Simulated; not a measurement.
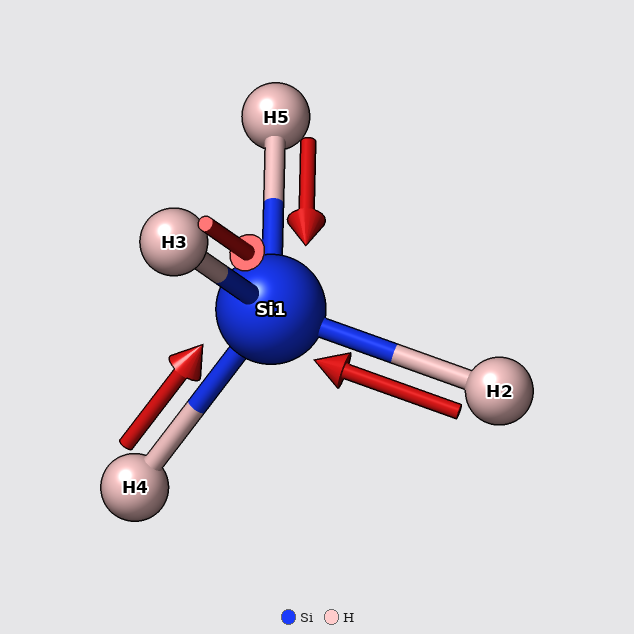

The arrows show one normal mode. Harmonic vibrations computed with RKS PBE0-D4/def2-TZVP at a stationary point of the same level.

**Describe the motion.**

Mostly in-phase stretching of 4 Si–H bonds.

**At what wavenumber does it lie?**

2235 cm⁻¹; it is mode 6 of 9 counted from the lowest.

Cost: the PBE0-D4/def2-TZVP vibrational analysis behind this (5 atoms in its input) took 8 s (wall time) on 4 threads of Arm Neoverse N1. The host was shared with other jobs. The program was a development build.
